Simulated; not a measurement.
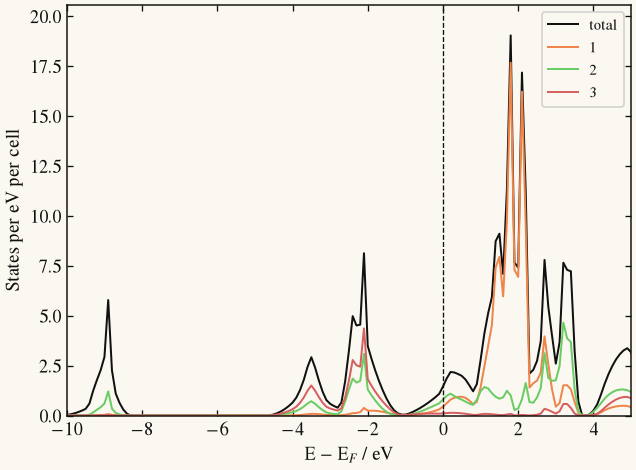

Density of states. Energies are counted from the Fermi level. The partial curves are projected on Löwdin-orthogonalised atomic shells.

Calculation on ThSb, space group Fm-3m, 2 atoms in the cell, rocksalt type.

Method: DFT PBE, scalar-relativistic, plane waves, PAW, no spin polarisation, 4×4×4 k mesh, Gaussian smearing of 0.05 eV.

The numbered curves are projections. Which is which? The candidates: Sb 5p, Th 5f, Th 6d.

Answer. 1 is Th 5f; 2 is Th 6d; 3 is Sb 5p.

Metal or insulator, and how many states lie at the Fermi level?

Answer. It is a metal. The density of states at the Fermi level isn't well fixed here: it changes fast, and within 0.3 eV it runs from 0.77 to 2.2 per eV and cell.

Spin-orbit coupling is left out, which matters for Th. The k mesh is coarse, so the curve is spiky and fine features aren't converged.

Timing: a run of the PBE single point behind this (2 atoms in its input) took 1.1 s of wall time on 4 threads of Intel Xeon Platinum 8259CL (Skylake/Cascade Lake). The host was shared with other jobs. The program was a development build.
